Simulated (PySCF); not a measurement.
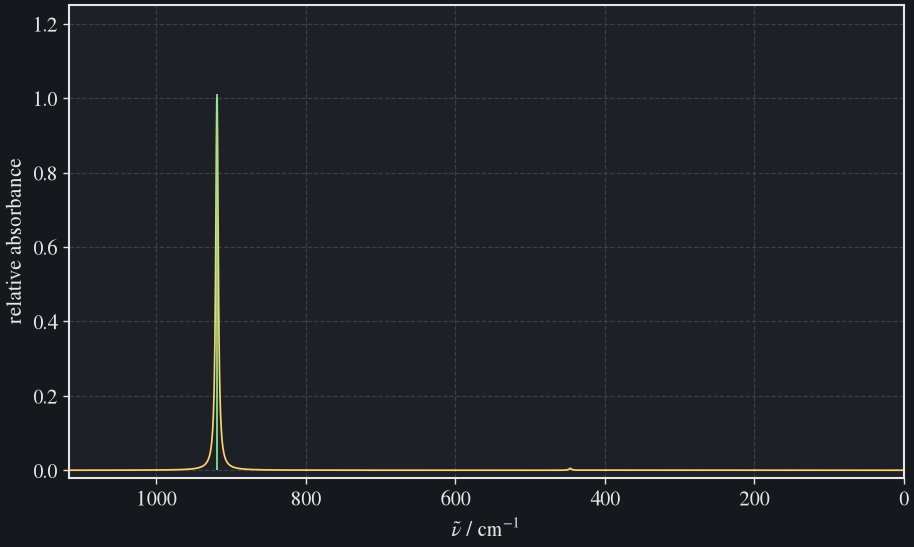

Unscaled harmonic wavenumbers and double-harmonic intensities, PBE0/def2-SVP in PySCF, isolated molecule. Structures are the lowest points that the searches found. Degenerate modes count as one line, with their intensities summed. Lorentzian lines of 4 cm⁻¹ full width. Close modes add up in the curve.

Whose IR spectrum is this?
A. CBr₃⁺, singlet
B. ZnBr₂, singlet
C. SiBr₄, singlet
D. GeF₄, singlet

Answer. Option A. It has its most intense lines at 918.9 cm⁻¹.

Known limits of this run: no scalar relativity; double-zeta basis on some or all atoms.

Cost: 4 of the runs behind this (PySCF; inputs of 3 to 5 atoms) took 22 to 46 s of wall time each, on 2 to 4 threads of various Arm Neoverse processors. The hosts were shared with other jobs.
